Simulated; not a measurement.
```
atom    x (Å)    y (Å)    z (Å)
   B  -0.4336   1.1950  -0.6971
  Cl  -2.0852   0.5098  -0.2972
  Cl   0.1062   0.8224  -2.3928
  Cl  -0.1745   2.9155  -0.1999
   O   0.5095   0.3427   0.2609
  Si   0.1933  -1.3370   0.6769
   H   1.5578  -1.7692   1.0869
   H  -0.2640  -2.0451  -0.5373
   H  -0.7424  -1.3715   1.8205
   H   1.4159   0.6861   0.2820
```

Geometry: PBE0-D4/def2-SVP.

All numbers below come from isolated molecule in a Gaussian basis; Kohn-Sham density functional theory, functional PBE0.

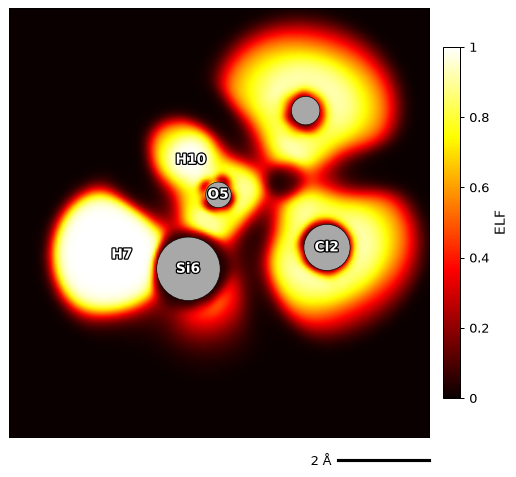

BCl3H4OSi (SMILES [SiH3][OH+][B-](Cl)(Cl)Cl). ELF on the plane of atoms O5, Si6 and H7. Grey discs cover the atomic cores.

Interpret the plot.

Answer. The section cuts through Cl, O, Si and H sites.
Si–O (1.76 Å): the ELF peaks at about 0.90 between the atoms (a polar covalent bond).
O–H (0.97 Å): the ELF climbs to about 1 towards the hydrogen, as it does in any bond to H (a covalent bond by its length).
Si–H (1.49 Å): the ELF climbs to about 1 towards the hydrogen.
The ELF also peaks beside Cl2 and Cl4, away from the bonds: lone-pair regions.

The run behind this (10 atoms in its input) took 14 s (wall time) on 2 threads of Intel Xeon Platinum 8175M (Skylake/Cascade Lake). Command: `dft run input.yaml --threads 2 --pin off --max-ram 5220MiB --events-out events.jsonl --progress --plain --runs-dir runs`. The host was shared, so the time is rough. The program was a development build.
